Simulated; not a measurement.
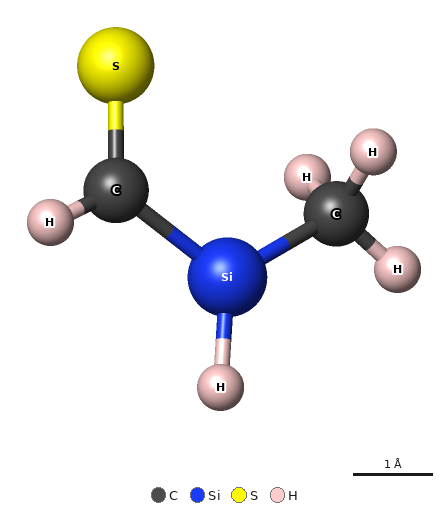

C2H5SSi (charge +1), before the relaxation. A ball-and-stick model, seen at a tilt.

The run was meant to prepare an end point of a later path (hydrogen shift) calculation, from a guessed geometry; whether the relaxed structure still is that end point isn't judged here.

Computed with an electronic-structure code, RHF/STO-3G.

Input file:
```yaml
crystal:
  periodic: [false, false, false]
  atoms:
    - { symbol: C, position_ang: [0.02911, 0.1345, -1.42972] }
    - { symbol: Si, position_ang: [-0.20208, -0.76741, 0.19132] }
    - { symbol: C, position_ang: [0.06779, 0.2267, 1.76573] }
    - { symbol: S, position_ang: [0.47772, 1.80391, 1.70025] }
    - { symbol: H, position_ang: [-0.1513, -0.50824, -2.29444] }
    - { symbol: H, position_ang: [-0.64985, 0.98762, -1.50646] }
    - { symbol: H, position_ang: [1.04399, 0.52993, -1.52013] }
    - { symbol: H, position_ang: [-0.56931, -2.16582, 0.35118] }
    - { symbol: H, position_ang: [-0.04607, -0.24118, 2.74226] }
total_charge: 1
basis:
  gaussian: { orbitals: STO-3G }
hamiltonian:
  xc: hf
relax:
  f_tol: 0.02
  max_steps: 50
```

Launched with:
```bash
dft run input.yaml --threads 1 --pin off --max-ram 2048MiB --backend cpu --events-out ev --progress --plain --runs-dir out
```

> Where does the relaxation end?

Over 7 geometry steps the energy falls by 4.52 kcal/mol. The largest force component goes from 1.9 to 0.0025 eV/Å. The largest moves after the best rigid fit, 0.13 Å, are those of S4 and H8. By element the largest moves are H 0.13 Å, S 0.13 Å, Si 0.11 Å, C 0.04 Å. Some distances before and after: Si2–C3 1.881 → 1.812 Å, C3–S4 1.631 → 1.596 Å, C1–Si2 1.869 → 1.844 Å, Si2–H8 1.455 → 1.433 Å. Among the angles between lasting bonds that change: C1–Si2–H8 126.2° → 119.3°, Si2–C3–H9 120.6° → 114.2°, C1–Si2–C3 116.9° → 122.1°.

History of the run:

| step | E − E(0), kcal/mol | largest force component, eV/Å |
| --- | --- | --- |
| 0 | 0.00 | 1.8709 |
| 1 | -4.16 | 0.7421 |
| 2 | -4.31 | 0.3810 |
| 3 | -4.34 | 0.2578 |
| 4 | -4.34 | 0.2747 |
| 5 | -4.41 | 0.2674 |
| 6 | -4.52 | 0.0206 |
| 7 | -4.52 | 0.0025 |

The structure at the end:

```xyz
9

C     0.0228    0.1139   -1.4402
Si   -0.1762   -0.6646    0.2198
C     0.0797    0.2629    1.7557
S     0.4906    1.8030    1.8287
H    -0.1612   -0.6001   -2.2333
H    -0.6686    0.9446   -1.5471
H     1.0285    0.5090   -1.5479
H    -0.5449   -2.0468    0.3057
H    -0.0706   -0.3220    2.6587
```

After the run, drawn alike:

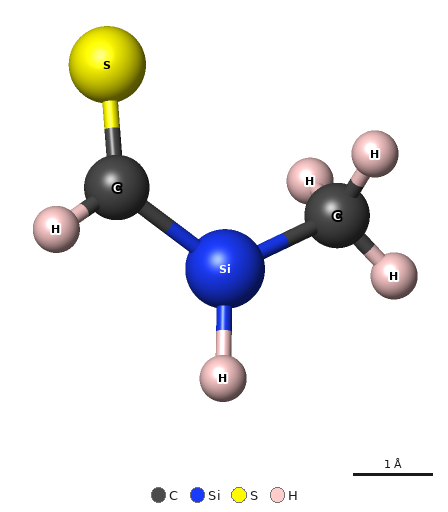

Limits of the set-up: STO-3G is a minimal basis, so the numbers are rough.

Time and hardware: the run behind this (9 atoms in its input) took 2.4 s of wall time on one thread of AMD EPYC 9R45 (Zen 5), with a peak memory of 0.12 GiB. The host was shared, so the time is rough. The program was a development build.
